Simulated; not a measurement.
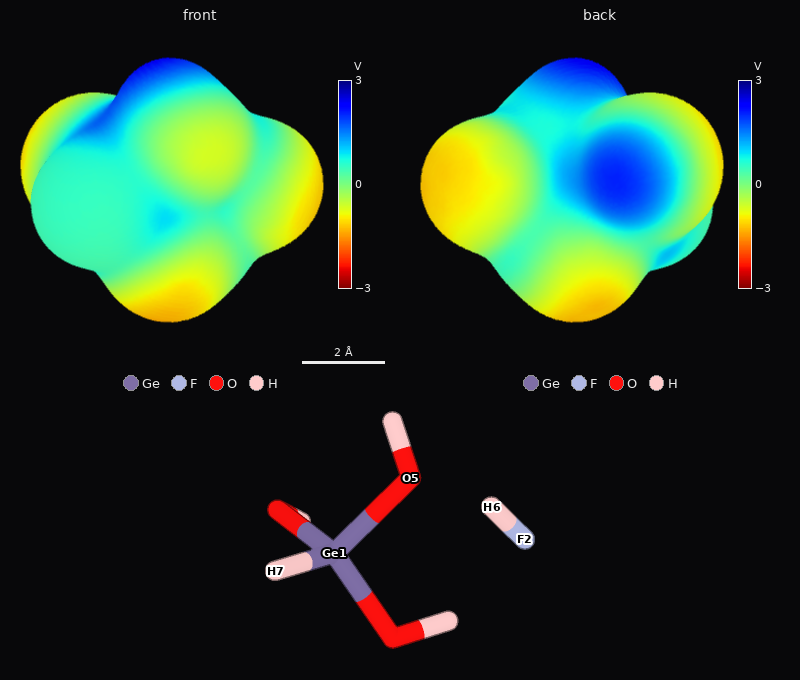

Figure. GeH4O3···HF. The molecular electrostatic potential painted on the density surface at 0.001 e/bohr³, seen from the front and from behind; the colour scale runs from red (negative) to blue (positive). The bare structure is drawn below in the same view.

The calculation used RKS B3LYP-D4/def2-SVP.

```yaml
atoms:
  - { symbol: Ge, position_ang: [-0.8506, 0.2411, 0.3658] }
  - { symbol: F, position_ang: [2.3087, 0.1062, -0.3520] }
  - { symbol: O, position_ang: [0.4082, 0.4092, 1.5747] }
  - { symbol: O, position_ang: [-1.4481, -1.4176, 0.1930] }
  - { symbol: O, position_ang: [0.0004, 0.6585, -1.1916] }
  - { symbol: H, position_ang: [1.5408, 0.3734, -0.8655] }
  - { symbol: H, position_ang: [-2.0456, 1.1569, 0.6017] }
  - { symbol: H, position_ang: [1.2898, 0.3079, 1.1584] }
  - { symbol: H, position_ang: [-0.8075, -2.0808, 0.4878] }
  - { symbol: H, position_ang: [-0.3963, 0.2454, -1.9722] }
```

Q: Describe the electrostatic potential map.

A: The most negative region (about −1.3 V) lies over O3, the most positive (about +2.3 V) over H10. O3 is a likely acceptor of a hydrogen bond.

Timing: the B3LYP-D4/def2-SVP relaxation behind this (10 atoms in its input) took 2.1 min on 2 threads of Arm Neoverse V1, with a peak memory of 0.27 GiB. Command: `dft run input.yaml --threads 2 --pin off --max-ram 3072MiB --backend cpu --events-out ev --progress --plain --runs-dir out`. The host was shared, so the time is rough. The program was a development build.
